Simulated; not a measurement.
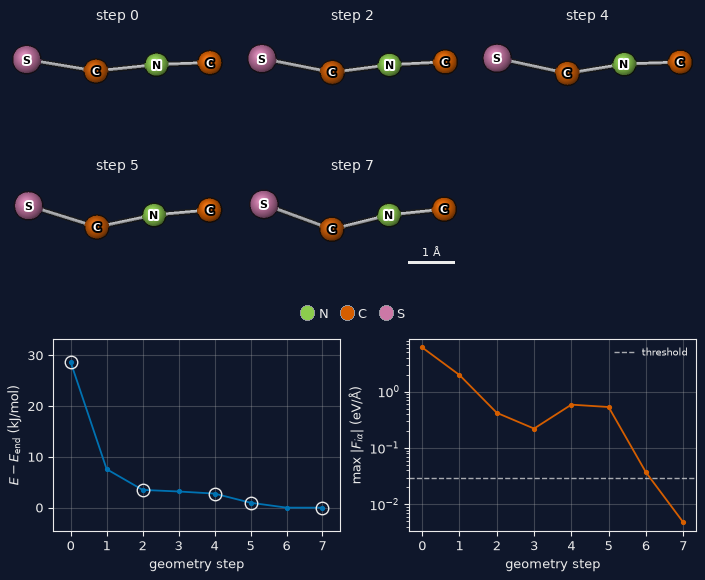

Frames of a relaxation of C₂NS (multiplicity 2), marked on the history of the run. The picture is a ball-and-stick view, seen face on.



All numbers below come from UKS PBE-D4/def2-SVP. (force threshold 0.03 eV/Å; at most 250 steps)

Question: Describe the path.

Answer: A C atom moves most after the best rigid fit: 0.18 Å. By element the largest moves are C 0.18 Å, S 0.13 Å, N 0.05 Å. Among the contacts that change: C–N 1.171 → 1.217 Å, C–S 1.539 → 1.585 Å, C–N 1.339 → 1.299 Å. Bond angles that change, for instance: N–C–S 164.4° → 145.6°, C–N–C 176.2° → 172.0°. The energy falls by 28.7 kJ/mol in 7 geometry steps. Largest force component: 6 eV/Å at the start, 0.0048 eV/Å at the end. The run took 12 s on 2 threads of Arm Neoverse V2 (shared host). From step 0 to 2: the N atom moves most (0.05 Å), energy −25.2 kJ/mol. From step 2 to 4: a C atom moves most (0.02 Å), energy −0.73 kJ/mol. From step 4 to 5: a C atom moves most (0.08 Å), energy −1.80 kJ/mol. From step 5 to 7: a C atom moves most (0.05 Å), energy −0.98 kJ/mol.

```csv
step,"E − E(0), kJ/mol","largest force component, eV/Å"
0,0.00,6.0198
1,-21.10,1.9591
2,-25.19,0.4198
3,-25.50,0.2206
4,-25.92,0.5853
5,-27.72,0.5315
6,-28.69,0.0371
7,-28.69,0.0048
```
